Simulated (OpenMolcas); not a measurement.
# AlH3F− (SMILES [H][Al-]([H])([H])[F]): a chain of runs

Wanted: the energy (UHF/STO-3G), then the energy (CASSCF(2,2)/STO-3G), then a single-point energy (CASPT2(2,2)/STO-3G), then a single-point energy (SC-NEVPT2(2,2)/STO-3G), then a single-point energy (MRCI(2,2)/STO-3G) of AlH3F−. 

The results are computed with OpenMolcas 26.06.

1 further run of the same task is left out (for a known fault of the program).

## 1. The system as given

The species is AlH3F− (5 atoms), meant as a singlet with charge -1. As SMILES, `[H][Al-]([H])([H])[F]`. The Al1–H5 distance was set to 2.825 Å, away from the relaxed value. At this shape a bond of the SMILES string is far longer than usual.

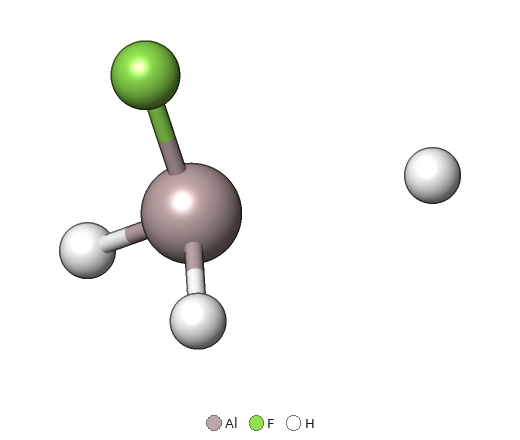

The structure, seen from a chosen angle (aluminium light grey, fluorine green, hydrogen white).

## 2. The energy at UHF/STO-3G (run 1)

Contents of struct.xyz:

```xyz
5

Al     0.573656     0.994114     0.346992
F      0.585666     0.974554     2.042472
H      2.104106     1.005394    -0.165788
H     -0.200334     2.326524    -0.135298
H     -0.766190    -1.324970    -0.550240
```

Contents of step1.input:

```
&GATEWAY
  BASLIB
  $CurrDir
  COORD
  struct.xyz
  BASIS
  STO-3G
  GROUP
  NoSym

&SEWARD

&SCF
  UHF
  CHARGE
  -1
  SCRAMBLE
  0.25
  PRORBITALS
  1 1
```

The basis set STO-3G is read from a file made from the Basis Set Exchange's data (not shown).

Started as:

```bash
$ export MOLCAS_MEM=1860
$ pymolcas step1.input > step1.log
```

Output, shortened:

```text
--- Start Module: gateway ---
[...]
--- Stop Module: gateway /rc=_RC_ALL_IS_WELL_ ---
--- Start Module: seward ---
[...]
      Basis functions           17
--- Stop Module: seward /rc=_RC_ALL_IS_WELL_ ---
--- Start Module: scf ---
[...]
       Convergence after  22 Iterations
[...]
::    Total SCF energy                               -338.4799753705
[...]
      Total spin, S                                     0.3862293483
[...]
      Total electronic charge=   26.000000
      Total            charge=   -1.000000
[...]
      Dipole Moment (debye):
      Origin of the operator (angstrom)=    0.5663    0.9665    0.9654
                   X=  8.0572E-01               Y=  1.3436E+00               Z=  2.7781E+00           Total=  3.1894E+00
      Center of Charge (angstrom)
[...]
--- Stop Module: scf /rc=_RC_ALL_IS_WELL_ ---
[...]
```

Run time: 2 s. Hardware: 1 thread of Arm Neoverse V1, shared host; peak memory 0.37 GiB.

## 3. A single-point energy at CASSCF(2,2)/STO-3G (run 2)

struct.xyz is that of step 2.

Contents of step2.inp:

```
&GATEWAY
  BasLib=$CurrDir
  Coord=struct.xyz
  Basis=STO-3G
  Group=NoSym

&SEWARD

&RASSCF
  FileOrb=$CurrDir/step1.UnaOrb
  Spin=1
  Nactel=2 0 0
  Inactive=12
  Ras2=2
  OrbListing=Nothing
  OrbAppear=Compact
```

The basis set STO-3G is read from a file made from the Basis Set Exchange's data (not shown).

Started as:

```bash
$ export MOLCAS_MEM=1860
$ pymolcas step2.inp > step2.log
```

Output, shortened:

```text
--- Start Module: gateway ---
[...]
--- Stop Module: gateway /rc=_RC_ALL_IS_WELL_ ---
--- Start Module: seward ---
[...]
      Basis functions           17
--- Stop Module: seward /rc=_RC_ALL_IS_WELL_ ---
--- Start Module: rasscf ---
[...]
      Number of active orbitals                  2
[...]
      Spin quantum number                      0.0
[...]
      Active orbitals                            2
[...]
      Number of CSFs                             3
[...]
      Number of root(s) required                 1
[...]
      Convergence after  7 iterations
[...]
      printout of CI-coefficients larger than  0.05 for root  1
      energy=    -338.501850
      conf/sym  11     Coeff  Weight
             1  20   0.95621 0.91433
             3  02  -0.29269 0.08567
      Natural orbitals and occupation numbers for root  1
      sym 1:   1.828667   0.171333
      ************************************************************************************************************************
      *                                                    Final results                                                     *
[...]
::    RASSCF root number  1 Total energy:   -338.50185020
[...]
      Total electronic charge=   26.000000
      Total            charge=   -1.000000
[...]
      Dipole Moment (debye):
      Origin of the operator (angstrom)=    0.5663    0.9665    0.9654
                   X=  8.1709E-01               Y=  1.3637E+00               Z=  2.7762E+00           Total=  3.1991E+00
      Center of Charge (angstrom)
[...]
--- Stop Module: rasscf /rc=_RC_ALL_IS_WELL_ ---
[...]
```

Run time: 1.7 s. Hardware: 1 thread of Arm Neoverse V1, shared host; peak memory 0.37 GiB.

## 4. A single-point energy at CASPT2(2,2)/STO-3G (run 3)

struct.xyz is that of step 3.

Contents of step3.inp:

```
* AlFH3 CASPT2

&GATEWAY
  BasLib = $CurrDir
  Coord = struct.xyz
  Basis = STO-3G
  Group = NoSym

&SEWARD

&RASSCF
  FileOrb = $CurrDir/step2.RasOrb
  Spin = 1
  Nactel = 2 0 0
  Inactive = 12
  Ras2 = 2
  OrbListing = Nothing
  OrbAppear = Compact

&CASPT2
  Imaginary = 0.1
  Frozen = 6
```

The basis set STO-3G is read from a file made from the Basis Set Exchange's data (not shown).

Started as:

```bash
$ export MOLCAS_MEM=1860
$ pymolcas step3.inp > step3.log
```

Output, shortened:

```text
--- Start Module: gateway ---
[...]
--- Stop Module: gateway /rc=_RC_ALL_IS_WELL_ ---
[...]
      Basis functions           17
[...]
--- Start Module: rasscf ---
[...]
      Number of active orbitals                  2
[...]
      Spin quantum number                      0.0
[...]
      Active orbitals                            2
[...]
      Number of CSFs                             3
[...]
      Number of root(s) required                 1
[...]
      Convergence after  4 iterations
[...]
      printout of CI-coefficients larger than  0.05 for root  1
      energy=    -338.501850
      conf/sym  11     Coeff  Weight
             1  20   0.95621 0.91433
             3  02  -0.29269 0.08567
      Natural orbitals and occupation numbers for root  1
      sym 1:   1.828664   0.171336
      ************************************************************************************************************************
      *                                                    Final results                                                     *
[...]
::    RASSCF root number  1 Total energy:   -338.50185020
[...]
      Total electronic charge=   26.000000
      Total            charge=   -1.000000
[...]
      Dipole Moment (debye):
      Origin of the operator (angstrom)=    0.5663    0.9665    0.9654
                   X=  8.1705E-01               Y=  1.3636E+00               Z=  2.7761E+00           Total=  3.1991E+00
      Center of Charge (angstrom)
[...]
--- Stop Module: rasscf /rc=_RC_ALL_IS_WELL_ ---
--- Start Module: caspt2 ---
[...]
 ###    WARNING: User changed nr of frozen orbitals.                         ###
 ###############################################################################
[...]
      E2 (Variational):          -0.0405177531
      Total energy:            -338.5423679531
[...]
      Reference weight:           0.97900
[...]
::    CASPT2 Root  1     Total energy:   -338.54236795
[...]
--- Stop Module: caspt2 /rc=_RC_ALL_IS_WELL_ ---
[...]
```

Run time: 1.8 s. Hardware: 1 thread of Arm Neoverse V1, shared host; peak memory 0.37 GiB.

## 5. The energy at SC-NEVPT2(2,2)/STO-3G (run 4)

struct.xyz is that of step 4.

Contents of step4.input:

```
* AlFH3 NEVPT2

&gateway
 baslib
 $CurrDir
 coord
 struct.xyz
 basis
 STO-3G
 group
 NoSym

&seward

&rasscf
 fileorb
 $CurrDir/step2.RasOrb
 spin
 1
 nactel
 2 0 0
 inactive
 12
 ras2
 2
 orblisting
 Nothing
 orbappear
 Compact

&caspt2
 sc-nevpt2
 frozen
 6
```

The basis set STO-3G is read from a file made from the Basis Set Exchange's data (not shown).

Started as:

```bash
$ export MOLCAS_MEM=1860
$ pymolcas step4.input > step4.log
```

Output, shortened:

```text
--- Start Module: gateway ---
[...]
--- Stop Module: gateway /rc=_RC_ALL_IS_WELL_ ---
[...]
      Basis functions           17
[...]
--- Start Module: rasscf ---
[...]
      Number of active orbitals                  2
[...]
      Spin quantum number                      0.0
[...]
      Active orbitals                            2
[...]
      Number of CSFs                             3
[...]
      Number of root(s) required                 1
[...]
      Convergence after  4 iterations
[...]
      printout of CI-coefficients larger than  0.05 for root  1
      energy=    -338.501850
      conf/sym  11     Coeff  Weight
             1  20   0.95621 0.91433
             3  02  -0.29269 0.08567
      Natural orbitals and occupation numbers for root  1
      sym 1:   1.828664   0.171336
      ************************************************************************************************************************
      *                                                    Final results                                                     *
[...]
::    RASSCF root number  1 Total energy:   -338.50185020
[...]
      Total electronic charge=   26.000000
      Total            charge=   -1.000000
[...]
      Dipole Moment (debye):
      Origin of the operator (angstrom)=    0.5663    0.9665    0.9654
                   X=  8.1705E-01               Y=  1.3636E+00               Z=  2.7761E+00           Total=  3.1991E+00
      Center of Charge (angstrom)
[...]
--- Stop Module: rasscf /rc=_RC_ALL_IS_WELL_ ---
--- Start Module: caspt2 ---
[...]
 ###    WARNING: User changed nr of frozen orbitals.                         ###
 ###############################################################################
[...]
      E2 (Variational):          -0.0397077776
[...]
      E2 (Variational):          -0.0396748554
      Total energy:            -338.5415250553
[...]
      Reference weight:           0.97988
[...]
::    SC-NEVPT2 Root  1     Total energy:   -338.54152506
[...]
--- Stop Module: caspt2 /rc=_RC_ALL_IS_WELL_ ---
[...]
```

Wall time 1.8 s (1 thread of Arm Neoverse V1, shared host); peak memory 0.37 GiB.

## 6. A single-point energy at MRCI(2,2)/STO-3G (run 5)

struct.xyz is that of step 5.

Contents of step5.input:

```
* AlFH3 MRCI

&GATEWAY
 BASLIB=$CurrDir
 COORD=struct.xyz
 BASIS=STO-3G
 GROUP=NoSym

&SEWARD

&RASSCF
 FILEORB=$CurrDir/step2.RasOrb
 SPIN=1
 NACTEL=2 0 0
 INACTIVE=12
 RAS2=2
 ORBLISTING=Nothing
 ORBAPPEAR=Compact

&MOTRA
 LUMORB
 FROZEN=6

&GUGA
 ELECTRONS=14
 SPIN=1
 INACTIVE=6
 ACTIVE=2
 CIALL=1

&MRCI
 SDCI
```

The basis set STO-3G is read from a file made from the Basis Set Exchange's data (not shown).

Started as:

```bash
$ export MOLCAS_MEM=1860
$ pymolcas step5.input > step5.log
```

Output, shortened:

```text
--- Start Module: gateway ---
[...]
--- Stop Module: gateway /rc=_RC_ALL_IS_WELL_ ---
[...]
      Basis functions           17
[...]
      Number of active orbitals                  2
[...]
      Spin quantum number                      0.0
[...]
      Active orbitals                            2
[...]
      Number of CSFs                             3
[...]
      Number of root(s) required                 1
[...]
      Convergence after  4 iterations
[...]
      printout of CI-coefficients larger than  0.05 for root  1
      energy=    -338.501850
      conf/sym  11     Coeff  Weight
             1  20   0.95621 0.91433
             3  02  -0.29269 0.08567
      Natural orbitals and occupation numbers for root  1
      sym 1:   1.828664   0.171336
      ************************************************************************************************************************
      *                                                    Final results                                                     *
[...]
::    RASSCF root number  1 Total energy:   -338.50185020
[...]
      Dipole Moment (debye):
      Origin of the operator (angstrom)=    0.5663    0.9665    0.9654
                   X=  8.1705E-01               Y=  1.3636E+00               Z=  2.7761E+00           Total=  3.1991E+00
      Center of Charge (angstrom)
[...]
      *** WARNING: Default frozen orbitals is overwritten by user input.
      *** Default values:   3
[...]
--- Start Module: guga ---
[...]
--- Stop Module: guga /rc=_RC_ALL_IS_WELL_ ---
--- Start Module: mrci ---
[...]
       (But an ACPF correction will be computed)
       USE THE DEFAULT ACPF G-VALUE GFAC=  0.14285714285714285
[...]
                      CI ENERGY:  -338.55527716
[...]
                ACPF CORRECTION:    -0.00191606
[...]
      Total electronic charge=   26.000000
      Total            charge=   -1.000000
[...]
     ACPF CORRECTION:     -0.00191606
[...]
  CI State   1     Total energy:   -338.55527716     QDav:     -0.00224885     QACPF:     -0.00191606
[...]
--- Stop Module: mrci /rc=_RC_ALL_IS_WELL_ ---
[...]
```

It took 1.9 s on 1 thread of Arm Neoverse V1, shared host; peak memory 0.37 GiB.

## 7. Outcome

| quantity | value |
| --- | --- |
| run 1, UHF/STO-3G: total energy | -338.47998 Eh |
| run 1, UHF/STO-3G: HOMO energy | 4.20 eV |
| run 1, UHF/STO-3G: LUMO energy | 13.46 eV |
| run 1, UHF/STO-3G: HOMO–LUMO gap (to an unbound level, set by the basis) | 9.27 eV |
| run 1, UHF/STO-3G: ⟨S²⟩ | 0.535 |
| run 2, CASSCF(2,2)/STO-3G: total energy | -338.50185 Eh |
| run 3, CASPT2(2,2)/STO-3G: total energy | -338.54237 Eh |
| run 4, SC-NEVPT2(2,2)/STO-3G: total energy | -338.54153 Eh |
| run 5, MRCI(2,2)/STO-3G: total energy | -338.55528 Eh |

**Reading.** ⟨S²⟩ (run 1, UHF/STO-3G) is 0.54 where a pure singlet has 0.00: the reference is spin-contaminated. Mulliken charges (run 1, UHF/STO-3G) run from -0.47 on F2 to +0.63 on Al1. The HOMO (run 1, UHF/STO-3G) lies at positive energy, 4.20 eV: the electron is unbound at this level or held by a compact basis; values depend on the basis. Mulliken charges (run 3, CASPT2(2,2)/STO-3G) of the CASSCF density run from -0.47 on F2 to +0.63 on Al1.
